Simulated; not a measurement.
# Simulated scanning tunnelling microscopy of two layers of 1T-SnI₂

Constant-current images of two layers of 1T-SnI₂, simulated with PBE-D3(BJ), 18 × 18 k-points in the plane, at a sample bias of −2.5 V and +2.5 V. Heights count from the topmost atom.

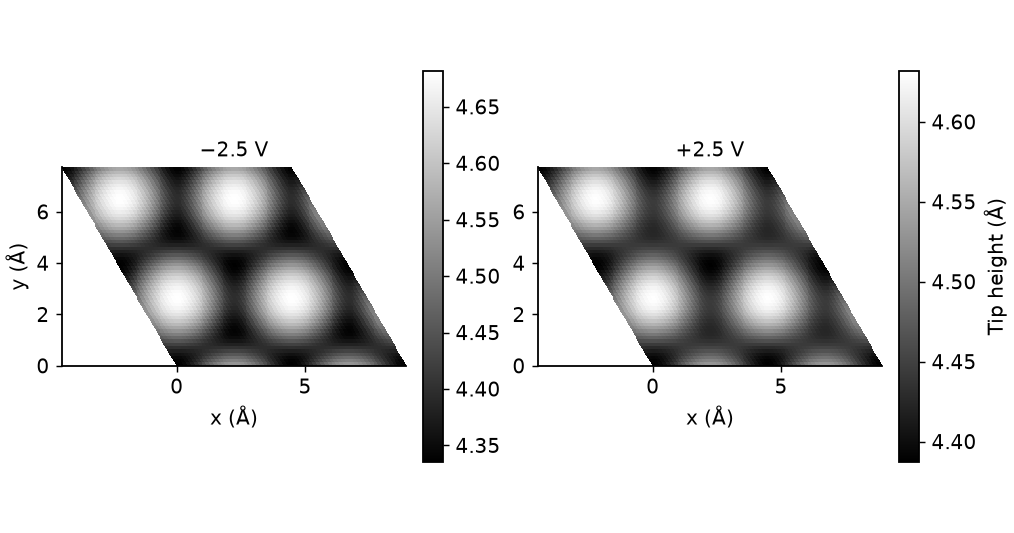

At −2.5 V, where electrons tunnel out of filled states of the sample, the tip stands highest over an I atom of the outermost layer, and its height varies by 0.35 Å. At +2.5 V, where electrons tunnel into empty states of the sample, the tip stands highest over an I atom of the outermost layer, and its height varies by 0.25 Å. Both polarities show the maximum at the same kind of site. The images rest on the density of states at the tip's centre (Tersoff–Hamann), without a real tip's shape or forces. Whether such a sheet can be made isn't tested here.

Cost of the run (SCF and DOS, PBE-D3(BJ), SnI2, 6 atoms, k-mesh 18×18×1, cutoff 420 eV): 64 s of wall time on 2 threads of Intel Xeon Platinum 8488C (Sapphire Rapids), shared host.
